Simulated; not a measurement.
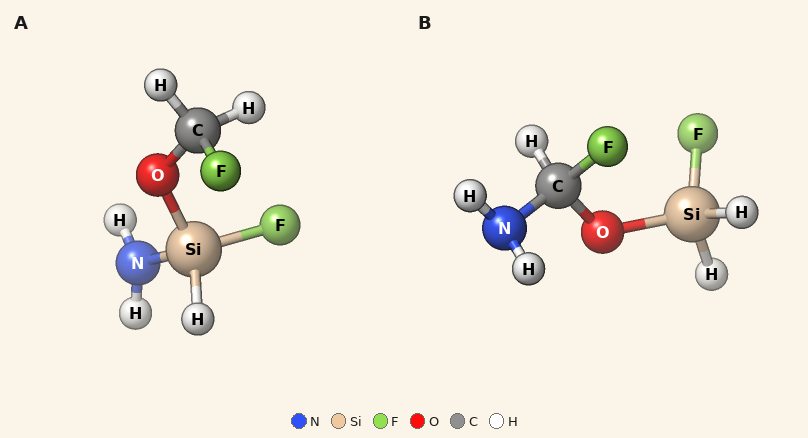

Atoms fade into the background with distance from the viewer. The geometry was computed by an optimisation with PBE-D4/def2-SVP. No frequency run is at hand to confirm it as a minimum.

> Are A and B the same structure? If not, how do they differ?

No. They are constitutional isomers of CH5F2NOSi: A is N[Si@@H](F)OCF, B is N[C@@H](F)O[SiH2]F

Cost: of two timed runs behind this, the shorter took 17 s of wall time and the longer 20 s, on 4 threads of Arm Neoverse V1 or Arm Neoverse V2. Shared hosts; development build.
